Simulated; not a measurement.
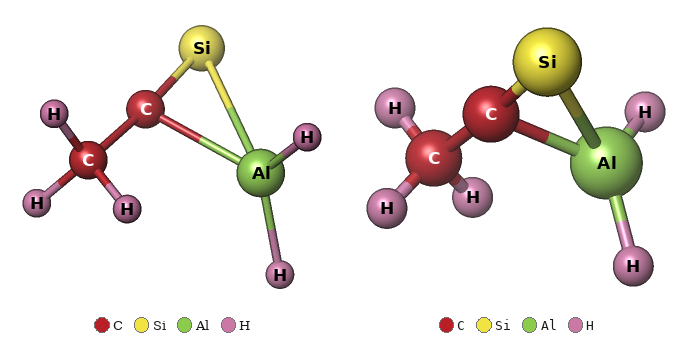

The picture comes from a calculation with the program.

Two views of one molecule.

Description:

Formula C2H5AlSi. This geometry has Cs symmetry. Coordination, clear cases only: 1 C tetrahedral; 1 C T-shaped.

Cost: the PBE0-D4/def2-TZVP run behind this (9 atoms in its input) needed 37 s of wall time on 2 threads of Arm Neoverse V1. The host was shared with other jobs. The program was a development build.
